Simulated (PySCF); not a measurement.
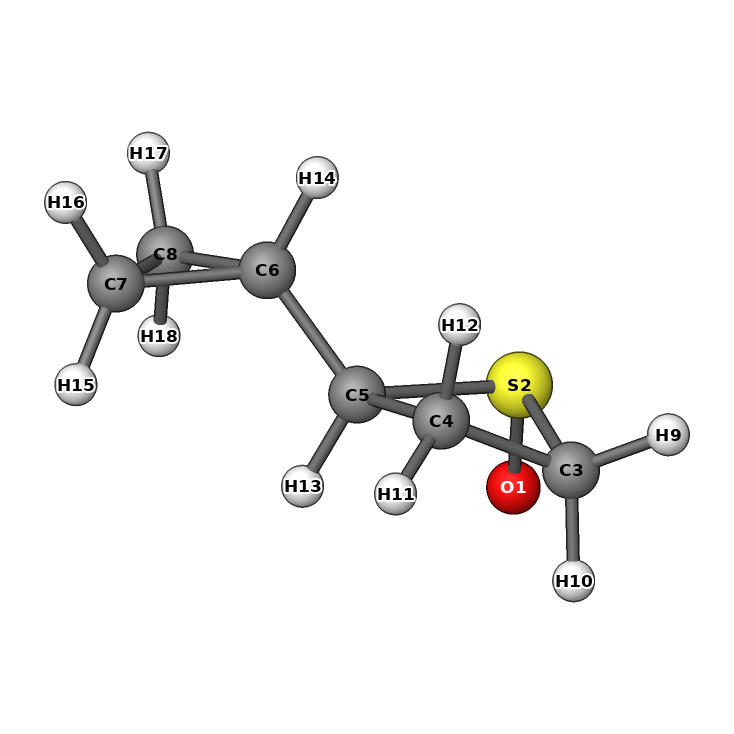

The questions are on isotropic NMR shieldings of the C atoms. Geometry: an end point of a reaction path computed with GFN2-xTB. Properties computed with GIAO PBE0/pcSseg-1 NMR shielding, non-relativistic, gas phase (PySCF 2.14.0).

**Which C atom is the most shielded (lowest chemical shift)?**

C8 (181.7 ppm).

**Which C atom is the least shielded (highest chemical shift)?**

C5 (104.9 ppm).

**How wide is the range of C shifts?**

76.8 ppm.

Give the isotropic NMR shieldings of the C atoms atom by atom.

```csv
atom,σ (ppm)
C3,134.0
C4,165.1
C5,104.9
C6,169.2
C7,178.7
C8,181.7
```

Timing: the PBE0/pcSseg-1 NMR shielding run behind this (18 atoms in its input) needed 22 s on one thread of AMD EPYC 7R13, with a peak memory of 0.88 GiB. The host was shared with other jobs.
